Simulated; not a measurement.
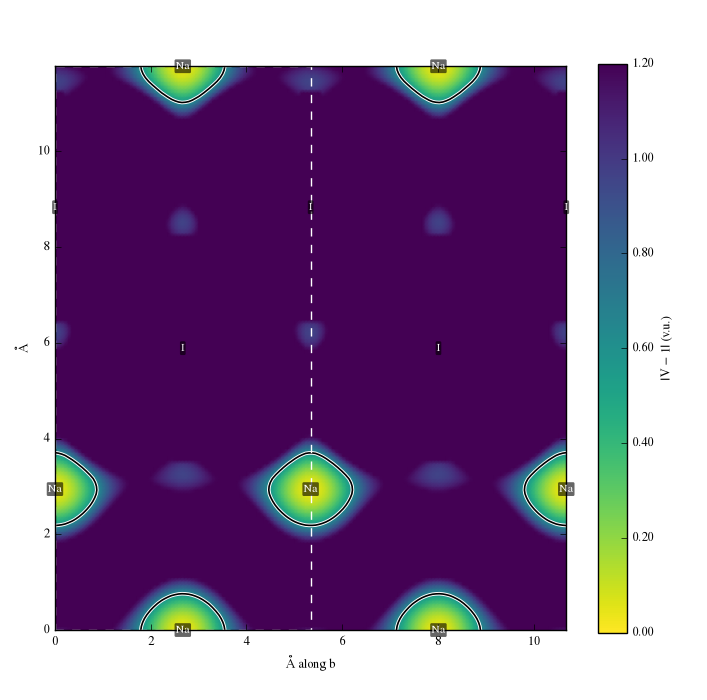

Bond-valence mismatch |V − 1| for Na+ in NaIO4 in space group I4_1/a on the section x = 0.500 (parallel to b and c; the dashed line is one cell); the black line is the 0.6 v.u. contour, and values above the scale's top are cut off.

At each point the valence sum V of a Na+ ion is computed from the anions within 5 Å (s = exp((R0 − d)/b), R0 fitted to published crystal structures with b = 0.37 Å; R0: Na+–O 1.774 Å). Points too close to the other cations are excluded (2.3 Å from I). The other Na+ ions are ignored. This is an empirical screen for pathways, not an energy calculation.

Source of the atomic positions: coordinates from a relaxation with DFT, PBEsol, plane waves, PAW.

```yaml
crystal:
  lattice:
    - [5.33981, 0.00000, 0.00000]
    - [0.00000, 5.33981, 0.00000]
    - [0.00000, 0.00000, 11.77608]
  atoms:
    - { symbol: Na, position: [0.50000, 0.00000, 0.25000] }
    - { symbol: Na, position: [0.50000, 0.50000, 0.00000] }
    - { symbol: I, position: [0.00000, 0.50000, 0.25000] }
    - { symbol: I, position: [0.00000, 0.00000, 0.00000] }
    - { symbol: O, position: [0.15437, 0.26446, 0.33258] }
    - { symbol: O, position: [0.76446, 0.84563, 0.08258] }
    - { symbol: O, position: [0.23554, 0.15437, 0.08258] }
    - { symbol: O, position: [0.84563, 0.73554, 0.33258] }
    - { symbol: O, position: [0.65437, 0.26446, 0.41742] }
    - { symbol: O, position: [0.76446, 0.34563, 0.16742] }
    - { symbol: O, position: [0.23554, 0.65437, 0.16742] }
    - { symbol: O, position: [0.34563, 0.73554, 0.41742] }
    - { symbol: Na, position: [0.00000, 0.50000, 0.75000] }
    - { symbol: Na, position: [0.00000, 0.00000, 0.50000] }
    - { symbol: I, position: [0.50000, 0.00000, 0.75000] }
    - { symbol: I, position: [0.50000, 0.50000, 0.50000] }
    - { symbol: O, position: [0.65437, 0.76446, 0.83258] }
    - { symbol: O, position: [0.26446, 0.34563, 0.58258] }
    - { symbol: O, position: [0.73554, 0.65437, 0.58258] }
    - { symbol: O, position: [0.34563, 0.23554, 0.83258] }
    - { symbol: O, position: [0.15437, 0.76446, 0.91742] }
    - { symbol: O, position: [0.26446, 0.84563, 0.66742] }
    - { symbol: O, position: [0.73554, 0.15437, 0.66742] }
    - { symbol: O, position: [0.84563, 0.23554, 0.91742] }
```

Question: In the whole crystal, how are the regions below 0.6 v.u. connected (counting the regions that come within 0.6 Å of a Na site)?

Answer: No path at this level: the regions are isolated pockets that do not connect across cells.

Question: At which mismatch do paths open?

Answer: No path opens below 0.7 v.u. These are grid estimates, good to about 0.1 v.u.

Question: What is the valence sum at the Na sites themselves?

Answer: 1.03 v.u., against the formal 1.

The PBEsol relaxation behind this (12 atoms in its input) took 85 s on one NVIDIA H100 GPU, with 2 threads of AMD EPYC 7R13 (Zen 3). The host was shared with other jobs. The program was a development build.
